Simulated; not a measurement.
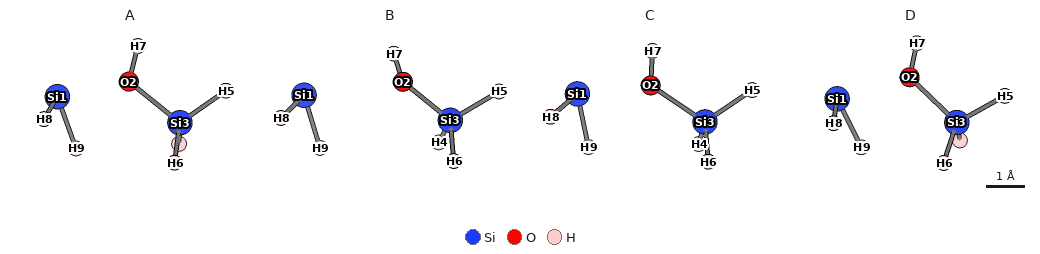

4 geometries from one relaxation of Si2H6O, in shuffled order. Style: ball-and-stick. Shown at a tilt.

The run was meant to prepare an end point of a later path (reaction) calculation, from a guessed geometry; whether the relaxed structure still is that end point isn't judged here.

These are results of RKS PBE/def2-SVP, not measurements. Settings: no spin polarisation; force threshold 0.03 eV/Å; at most 50 steps.

**Put them in the order of the run, from the start to the converged end.**

B, C, A, D. They are steps 0, 2, 5, 14, at +12.6 kcal/mol, +5.00 kcal/mol, +1.03 kcal/mol relative to the last. H8 moves most after the best rigid fit: 0.93 Å. By element the largest moves are H 0.93 Å, O 0.58 Å, Si 0.41 Å. Among the contacts that change: Si1–O2 2.859 → 2.056 Å, Si1–Si3 3.976 → 3.247 Å, O2–Si3 1.705 → 1.740 Å, O2–H7 0.992 → 0.975 Å. Among the angles between lasting bonds that change: O2–Si3–H5 110.3° → 105.1°, H4–Si3–H6 110.5° → 113.6°. Among other motions, groups turn about O2–Si3 by about 25°. The energy falls by 12.6 kcal/mol in 12 accepted moves (14 points after the start). The largest force component goes from 0.85 to 0.02 eV/Å. The line search rejected the trial steps at points 10, 13 of the run, counted from 0. Cost: 17 s on 1 thread of Intel(R) Xeon(R) 6975P-C (Granite Rapids) (shared host), peak memory 0.16 GiB.

Limits of the set-up: the start holds two separate molecules, 2.7 Å apart at their closest, whose relative position is a soft coordinate and is computed without a dispersion correction.
